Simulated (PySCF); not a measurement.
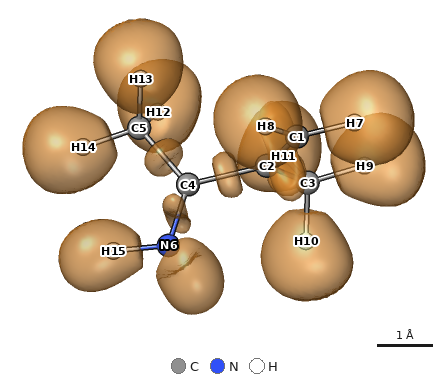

The picture shows: C5H9N (SMILES [H]/N=C(\C)C(=C)C). Isosurface of the electron localisation function at 0.85 (orange), seen from one side. Core shells and regions of very low density are left out.

Geometry: PBE0-D3(BJ)/def2-SVP.

These are results of PBE0/pcSseg-1, SCF density, gas phase, non-relativistic in PySCF 2.14.0, not measurements.

```yaml
atoms:
  - { symbol: C, position_ang: [-1.3169, -0.0374, 1.3804] }
  - { symbol: C, position_ang: [-0.5741, -0.3628, 0.3195] }
  - { symbol: C, position_ang: [-0.2896, -1.7730, -0.1001] }
  - { symbol: C, position_ang: [0.0268, 0.7040, -0.5478] }
  - { symbol: C, position_ang: [1.4461, 1.0804, -0.2152] }
  - { symbol: N, position_ang: [-0.6777, 1.1956, -1.4844] }
  - { symbol: H, position_ang: [-1.7587, -0.8064, 2.0209] }
  - { symbol: H, position_ang: [-1.5188, 1.0066, 1.6348] }
  - { symbol: H, position_ang: [-0.7279, -2.4985, 0.5992] }
  - { symbol: H, position_ang: [-0.7074, -1.9537, -1.1040] }
  - { symbol: H, position_ang: [0.7940, -1.9668, -0.1668] }
  - { symbol: H, position_ang: [2.0924, 0.1890, -0.1837] }
  - { symbol: H, position_ang: [1.4868, 1.5316, 0.7890] }
  - { symbol: H, position_ang: [1.8585, 1.7920, -0.9454] }
  - { symbol: H, position_ang: [-0.1335, 1.8995, -1.9965] }
```

> Where are the electrons localised?

The ELF exceeds this value in four regions between bonded C–C atoms (shared pairs), one region between bonded C–N atoms (shared pairs), nine regions around hydrogen nuclei and one lobe on N, pointing away from the bonds (lone pairs).

Values along some short contacts:
C–N (1.27 Å): the ELF peaks at about 0.90 between the atoms (a short, multiple covalent bond). C–C (1.34 Å): the ELF peaks at about 0.90 between the atoms; a short, multiple covalent bond.

Time and hardware: the PBE0/pcSseg-1 NMR shielding run behind this (15 atoms in its input) took 12 s of wall time on one thread of Intel Xeon 6975P-C, with a peak memory of 0.74 GiB. The host was shared with other jobs, which can slow a run.
